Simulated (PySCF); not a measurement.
## Run report: C7H15F, geometry relaxation

System: C7H15F.
Method: PBE0-D3(BJ)/def2-SVP geometry optimisation from a GFN2-xTB Hessian, gas phase (PySCF 2.14.0).

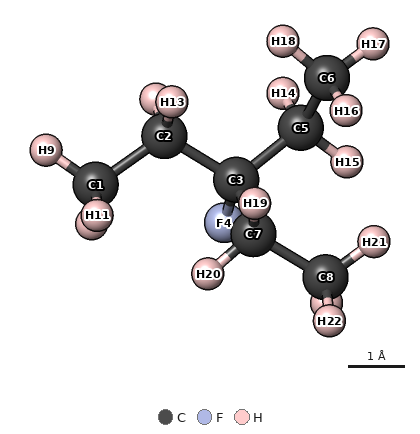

*The structure as given in the input (ball-and-stick view, seen at a tilt; atoms are numbered from 1 in the order of the input).*

Bond lengths as drawn: C–C 1.52 to 1.54 Å, C–F 1.40 Å and C–H 1.09 Å.

**Key numbers**

```tsv
quantity	value
outcome	converged
total energy	−374.943459 hartree
hardware	1 CPU thread, shared host
wall time	2.6 min
peak memory	0.83 GiB
```

**Input file**
```
{"job": {"kind": "geom", "xc": "PBE0", "basis": "def2-SVP", "d3": "d3bj", "grid": 1, "maxiter": 40}, "charge": 0, "multiplicity": 1}
C     -1.138542     2.422603     0.155841
C      0.149101     1.605267     0.114466
C     -0.024682     0.197532    -0.474242
F     -0.549945     0.360546    -1.765343
C      1.331569    -0.493182    -0.674792
C      2.066099    -0.850310     0.610678
C     -1.040370    -0.636465     0.314581
C     -1.216577    -2.057679    -0.211284
H     -0.911226     3.453304     0.417794
H     -1.619647     2.413615    -0.819022
H     -1.833443     2.031719     0.894597
H      0.878182     2.134163    -0.503704
H      0.558524     1.513437     1.120681
H      1.954944     0.173640    -1.275550
H      1.164503    -1.395203    -1.265577
H      1.479913    -1.527265     1.226272
H      3.004751    -1.342351     0.366110
H      2.294296     0.038143     1.193743
H     -0.739262    -0.654181     1.362660
H     -2.002402    -0.126643     0.246637
H     -0.334913    -2.666178    -0.027976
H     -2.062326    -2.529324     0.284048
H     -1.413301    -2.038202    -1.280537
```

The first line tells a small driver script what to run in PySCF; the rest is the geometry in Å.

Command:
```bash
OMP_NUM_THREADS=1 python <driver script> task.json out
```

**The program's output**
```
step      E/eV     max force
  0    -10202.67343   0.8210
  1    -10202.72747   0.2212
  2    -10202.72796   0.0885
  3    -10202.73038   0.0531
  4    -10202.73109   0.0637
  5    -10202.73119   0.0068
```

**Trajectory as extended XYZ (Å, eV, eV/Å), 6 frames, from step=0 to step=5**
```
23
Properties=species:S:1:pos:R:3:forces:R:3 step=0 energy=-10202.67343
C    -1.1385    2.4226    0.1558    0.5790  -0.3110   0.0150
C     0.1491    1.6053    0.1145   -0.6930  -0.2610  -0.3220
C    -0.0247    0.1975   -0.4742    0.1770   0.1210   0.0110
F    -0.5499    0.3605   -1.7653    0.0070  -0.0260   0.0810
C     1.3316   -0.4932   -0.6748   -0.3170   0.1510   0.5880
C     2.0661   -0.8503    0.6107   -0.2600   0.1430  -0.6140
C    -1.0404   -0.6365    0.3146    0.3710  -0.2890  -0.6730
C    -1.2166   -2.0577   -0.2113    0.0170   0.6170   0.2860
H    -0.9112    3.4533    0.4178    0.0070   0.4270   0.1210
H    -1.6196    2.4136   -0.8190   -0.2190   0.0070  -0.3700
H    -1.8334    2.0317    0.8946   -0.3530  -0.0990   0.2790
H     0.8782    2.1342   -0.5037    0.3160   0.0900  -0.1340
H     0.5585    1.5134    1.1207    0.2480  -0.0030   0.3150
H     1.9549    0.1736   -1.2756    0.1090   0.1710  -0.2530
H     1.1645   -1.3952   -1.2656   -0.0540  -0.2300  -0.2440
H     1.4799   -1.5273    1.2263   -0.2010  -0.3060   0.3290
H     3.0048   -1.3424    0.3661    0.3900  -0.2030   0.0110
H     2.2943    0.0381    1.1937    0.1280   0.3260   0.3140
H    -0.7393   -0.6542    1.3627    0.0270   0.0510   0.3990
H    -2.0024   -0.1266    0.2466   -0.2410   0.2420   0.0940
H    -0.3349   -2.6662   -0.0280    0.3440  -0.3200   0.0350
H    -2.0623   -2.5293    0.2840   -0.3100  -0.2690   0.1570
H    -1.4133   -2.0382   -1.2805   -0.0720  -0.0310  -0.4270
23
Properties=species:S:1:pos:R:3:forces:R:3 step=1 energy=-10202.72747
C    -1.1455    2.4320    0.1178   -0.1140   0.0300   0.0050
C     0.1294    1.6075    0.1012    0.1420   0.0110   0.0410
C    -0.0180    0.1931   -0.4584   -0.0400  -0.0320  -0.0060
F    -0.5535    0.3249   -1.7479    0.0260   0.0120   0.0160
C     1.3386   -0.4810   -0.6511    0.0370  -0.0210  -0.1300
C     2.0771   -0.8623    0.6189    0.0650  -0.0260   0.1860
C    -1.0061   -0.6539    0.3408   -0.1620   0.1250   0.0840
C    -1.2466   -2.0436   -0.2251    0.0670  -0.1500  -0.0750
H    -0.9307    3.4776    0.3876    0.0030  -0.0310  -0.0100
H    -1.6181    2.4281   -0.8766    0.0170   0.0010   0.0370
H    -1.8827    2.0550    0.8454    0.0400   0.0120  -0.0440
H     0.8873    2.1214   -0.5173   -0.0490  -0.0350   0.0360
H     0.5557    1.5406    1.1179   -0.0240   0.0020  -0.0660
H     1.9570    0.2008   -1.2607   -0.0320  -0.0280   0.0270
H     1.1777   -1.3763   -1.2758    0.0010   0.0600   0.0370
H     1.5242   -1.6157    1.2097    0.0730   0.1090  -0.0800
H     3.0629   -1.2959    0.3788   -0.0980   0.0430   0.0310
H     2.2547    0.0102    1.2739   -0.0140  -0.1200  -0.0800
H    -0.6579   -0.7102    1.3892   -0.0340   0.0040  -0.1120
H    -1.9653   -0.1017    0.3670    0.1620  -0.1090  -0.0010
H    -0.3539   -2.6928   -0.1411   -0.1630   0.1180  -0.0170
H    -2.0690   -2.5465    0.3092    0.0540   0.0240  -0.0350
H    -1.5221   -1.9842   -1.2932    0.0420   0.0020   0.1570
23
Properties=species:S:1:pos:R:3:forces:R:3 step=2 energy=-10202.72796
C    -1.1400    2.4252    0.1536   -0.0530   0.0450  -0.0110
C     0.1352    1.5998    0.1105    0.0630   0.0200   0.0330
C    -0.0225    0.1962   -0.4707   -0.0090  -0.0030  -0.0110
F    -0.5414    0.3522   -1.7634   -0.0090  -0.0100  -0.0200
C     1.3284   -0.4892   -0.6625    0.0400   0.0110  -0.0480
C     2.0806   -0.8420    0.6096   -0.0050  -0.0070  -0.0010
C    -1.0340   -0.6442    0.3060    0.0550  -0.0040   0.0680
C    -1.2269   -2.0565   -0.2162   -0.0540  -0.0060   0.0060
H    -0.9226    3.4642    0.4476   -0.0060  -0.0450  -0.0150
H    -1.6178    2.4456   -0.8383    0.0200   0.0000   0.0380
H    -1.8727    2.0296    0.8747    0.0270   0.0120  -0.0230
H     0.8878    2.1211   -0.5060   -0.0220  -0.0110   0.0090
H     0.5712    1.5147    1.1205   -0.0210   0.0010  -0.0290
H     1.9409    0.1753   -1.2962   -0.0230  -0.0250   0.0280
H     1.1547   -1.3962   -1.2632    0.0030   0.0110   0.0140
H     1.4936   -1.5053    1.2623   -0.0130  -0.0270   0.0180
H     3.0186   -1.3651    0.3741    0.0150  -0.0050  -0.0150
H     2.3469    0.0492    1.1966   -0.0080   0.0330   0.0150
H    -0.7381   -0.6602    1.3683    0.0070   0.0010   0.0020
H    -1.9941   -0.1116    0.2671   -0.0630   0.0440  -0.0040
H    -0.3441   -2.6879   -0.0487    0.0730  -0.0500   0.0030
H    -2.0773   -2.5480    0.2796    0.0000   0.0180   0.0060
H    -1.4313   -2.0401   -1.2952   -0.0170  -0.0040  -0.0650
23
Properties=species:S:1:pos:R:3:forces:R:3 step=3 energy=-10202.73038
C    -1.1433    2.4258    0.1418    0.0260  -0.0090  -0.0010
C     0.1352    1.6030    0.1053   -0.0260  -0.0060  -0.0060
C    -0.0200    0.1942   -0.4670    0.0120   0.0030   0.0030
F    -0.5440    0.3400   -1.7590   -0.0020  -0.0010   0.0000
C     1.3344   -0.4868   -0.6580   -0.0110  -0.0010   0.0250
C     2.0793   -0.8489    0.6165   -0.0170   0.0110  -0.0480
C    -1.0235   -0.6467    0.3198    0.0060  -0.0110  -0.0310
C    -1.2367   -2.0508   -0.2225    0.0040   0.0180   0.0170
H    -0.9263    3.4676    0.4190    0.0000   0.0140   0.0020
H    -1.6245    2.4303   -0.8465   -0.0070   0.0010  -0.0170
H    -1.8694    2.0391    0.8717   -0.0140  -0.0050   0.0100
H     0.8846    2.1215   -0.5151    0.0110   0.0040  -0.0070
H     0.5689    1.5257    1.1153    0.0060   0.0010   0.0090
H     1.9485    0.1839   -1.2804    0.0080   0.0080  -0.0090
H     1.1661   -1.3891   -1.2658    0.0000  -0.0100  -0.0070
H     1.5054   -1.5461    1.2437   -0.0280  -0.0350   0.0280
H     3.0354   -1.3363    0.3798    0.0360  -0.0150  -0.0100
H     2.3089    0.0357    1.2272    0.0060   0.0420   0.0320
H    -0.7057   -0.6802    1.3746    0.0070   0.0000   0.0220
H    -1.9819   -0.1065    0.3063   -0.0140   0.0110   0.0050
H    -0.3505   -2.6889   -0.0899    0.0170  -0.0150  -0.0020
H    -2.0753   -2.5445    0.2895   -0.0110  -0.0070   0.0080
H    -1.4702   -2.0151   -1.2962   -0.0080   0.0020  -0.0220
23
Properties=species:S:1:pos:R:3:forces:R:3 step=4 energy=-10202.73109
C    -1.1433    2.4299    0.1259    0.0010  -0.0140   0.0040
C     0.1331    1.6032    0.1058   -0.0150  -0.0010  -0.0180
C    -0.0196    0.1920   -0.4619   -0.0010   0.0020   0.0050
F    -0.5485    0.3328   -1.7524    0.0030   0.0010   0.0040
C     1.3369   -0.4846   -0.6550   -0.0090  -0.0010   0.0090
C     2.0803   -0.8531    0.6183    0.0140  -0.0080   0.0320
C    -1.0157   -0.6511    0.3318   -0.0160  -0.0010  -0.0130
C    -1.2450   -2.0482   -0.2238    0.0180  -0.0140  -0.0170
H    -0.9265    3.4710    0.4066   -0.0010   0.0060   0.0000
H    -1.6118    2.4362   -0.8690    0.0010  -0.0010   0.0000
H    -1.8809    2.0453    0.8465    0.0040   0.0030  -0.0070
H     0.8897    2.1175   -0.5101    0.0020   0.0020   0.0020
H     0.5572    1.5300    1.1201    0.0060   0.0000   0.0100
H     1.9504    0.1918   -1.2721    0.0030   0.0040  -0.0030
H     1.1725   -1.3837   -1.2693    0.0000  -0.0030  -0.0020
H     1.5212   -1.5851    1.2241    0.0240   0.0330  -0.0230
H     3.0556   -1.3048    0.3788   -0.0310   0.0140   0.0160
H     2.2752    0.0260    1.2537   -0.0030  -0.0370  -0.0210
H    -0.6789   -0.6981    1.3813   -0.0080   0.0000  -0.0170
H    -1.9729   -0.1054    0.3417    0.0280  -0.0180   0.0020
H    -0.3530   -2.6892   -0.1283   -0.0530   0.0350  -0.0050
H    -2.0682   -2.5484    0.3086    0.0170  -0.0010  -0.0150
H    -1.5125   -1.9971   -1.2913    0.0150  -0.0020   0.0570
23
Properties=species:S:1:pos:R:3:forces:R:3 step=5 energy=-10202.73119
C    -1.1432    2.4282    0.1321    0.0000  -0.0010   0.0000
C     0.1337    1.6030    0.1056   -0.0010  -0.0010  -0.0010
C    -0.0198    0.1930   -0.4638    0.0000  -0.0010   0.0010
F    -0.5467    0.3358   -1.7550    0.0010   0.0000   0.0000
C     1.3357   -0.4854   -0.6561    0.0000  -0.0010   0.0010
C     2.0802   -0.8512    0.6174   -0.0030   0.0020  -0.0030
C    -1.0187   -0.6496    0.3268   -0.0060   0.0010  -0.0030
C    -1.2418   -2.0491   -0.2231    0.0040   0.0020   0.0030
H    -0.9269    3.4695    0.4129    0.0000   0.0010  -0.0010
H    -1.6159    2.4350   -0.8608    0.0000   0.0000  -0.0020
H    -1.8774    2.0421    0.8551   -0.0010   0.0000  -0.0020
H     0.8878    2.1191   -0.5117    0.0000   0.0000   0.0000
H     0.5619    1.5282    1.1185    0.0000   0.0000   0.0000
H     1.9493    0.1887   -1.2759    0.0010   0.0000   0.0000
H     1.1697   -1.3860   -1.2679    0.0000  -0.0010   0.0010
H     1.5148   -1.5682    1.2325   -0.0030  -0.0030   0.0030
H     3.0471   -1.3183    0.3792    0.0050  -0.0010   0.0000
H     2.2903    0.0301    1.2424    0.0000   0.0040   0.0040
H    -0.6891   -0.6914    1.3784   -0.0010   0.0000  -0.0010
H    -1.9762   -0.1060    0.3285    0.0050  -0.0030   0.0010
H    -0.3529   -2.6891   -0.1124   -0.0030   0.0010  -0.0020
H    -2.0714   -2.5472    0.3001    0.0000  -0.0010   0.0000
H    -1.4950   -2.0043   -1.2927    0.0000   0.0010   0.0010
```

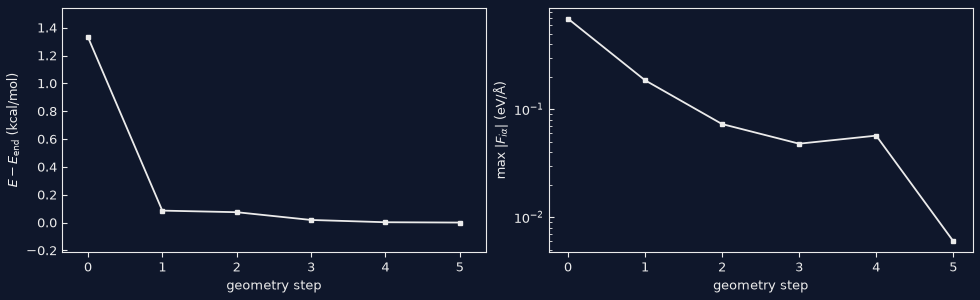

*Progress of the relaxation, step by step (steps are counted from 0).*

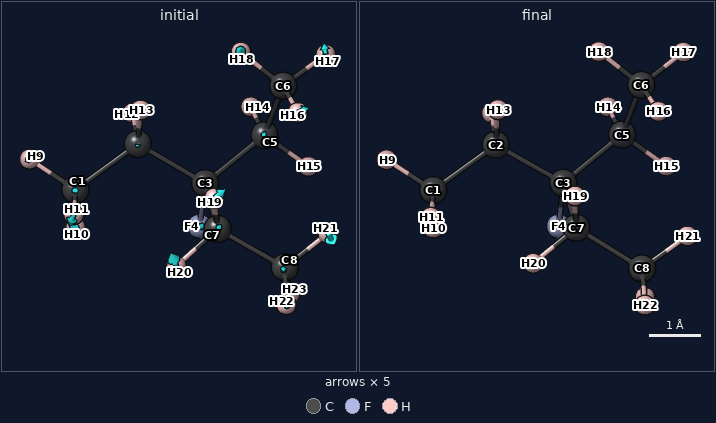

*Before (left) and after (right) the relaxation, at one scale (ball-and-stick view, seen at a tilt). The teal arrows give the displacements, magnified 5 times.*

The energy falls by 1.33 kcal/mol in 5 geometry steps. The largest force component goes from 0.69 to 0.006 eV/Å. The largest moves after the best rigid fit, 0.089 Å, are those of H21 and H23. By element the largest moves are H 0.089 Å, C 0.029 Å, F 0.027 Å. Among the contacts that change: C1–H10 1.087 → 1.100 Å, C2–C3 1.536 → 1.528 Å, C3–C7 1.533 → 1.527 Å, C1–C2 1.526 → 1.521 Å. (Atoms are counted from 1 in the order of the input.)

Hardware: one thread of Arm Neoverse N1. The machine was shared with other jobs.
